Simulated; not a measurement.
## C2H3Si: single-point calculation

The run: single-point calculation of C2H3Si, multiplicity 2. Method and program: CAM-B3LYP/def2-SVP, UKS.

The geometry was optimised with PBE0/def2-SVP.

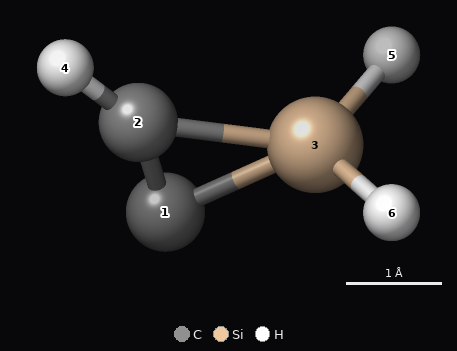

Figure 1. The input geometry (ball-and-stick view, seen at a tilt; atoms are numbered from 1 in the order of the input). Bond lengths as drawn: C–C 1.30 Å, C–H 1.09 Å, C–Si 1.84 to 1.89 Å and H–Si 1.49 Å.

### Input
```yaml
crystal:
  periodic: [false, false, false]
  atoms:
    - {symbol: C, position_ang: [-0.379458, -0.840086, 0.162239]}
    - {symbol: C, position_ang: [0.807171, -0.409523, 0.486079]}
    - {symbol: Si, position_ang: [-0.196545, 0.887893, -0.449830]}
    - {symbol: H, position_ang: [1.764953, -0.613448, 0.967155]}
    - {symbol: H, position_ang: [-0.830854, 2.027812, 0.261713]}
    - {symbol: H, position_ang: [0.065133, 1.172753, -1.884556]}
basis:
  gaussian:
    orbitals: def2-SVP
total_charge: 0
magnetization:
  spin_polarized: true
  initial_magnetization: 1
hamiltonian:
  xc: {name: CAM-B3LYP}
```

Machine: 1 thread of Arm Neoverse V2, 24 GiB of memory available, shared host.

Run as:
```bash
dft run molecule.yaml --threads 1 --pin off --max-ram 3480MiB --events-out events.jsonl --progress --plain --runs-dir runs
```

### Log
```
Functional definition: CAM-B3LYP
  name "CAM-B3LYP"
  parameter alpha = 0.19
  parameter beta = 0.46
  parameter omega = 0.33/bohr
  parameter ac = 0.81
  exchange = (1 - alpha - beta)*b88_x + beta*b88_x_sr(omega) + alpha*exact_x + beta*exact_x_lr(omega)
  correlation = (1 - ac)*vwn5_c + ac*lyp_c
611 factors; integrals over basis functions are off by at most 1.1e-3 eV
207 factors; integrals over basis functions are off by at most 9.4e-6 eV
mean field evaluation 1: about -9987.6393 eV, gradient 2.3e1 eV
mean field evaluation 2: about -9987.2851 eV, gradient 2.5e1 eV
mean field evaluation 4: about -9990.8756 eV, gradient 2.2e0 eV
mean field evaluation 8: about -9990.9620 eV, gradient 2.2e-1 eV
mean field evaluation 16: about -9990.9636 eV, gradient 1.1e-3 eV
mean field -9990.96356638 eV, -367.1611389462 hartree, gradient 5.9e-5 eV, S^2 0.760511; 0 other end points of the search recorded, 0 dependent functions left out
reference -9990.96366639 eV, -367.1611426213 hartree; 15, 14 occupied and 46, 47 virtual orbitals, 611 factors
Total energy: -9990.96366639 eV, -367.1611426213 hartree
```

### Summary

- outcome: converged
- total energy: −367.161143 hartree
- basis functions: 61
- ⟨S²⟩: 0.761
- SCF solution under orbital rotations: stable
- wall time: 2.7 s
- peak memory: 0.13 GiB
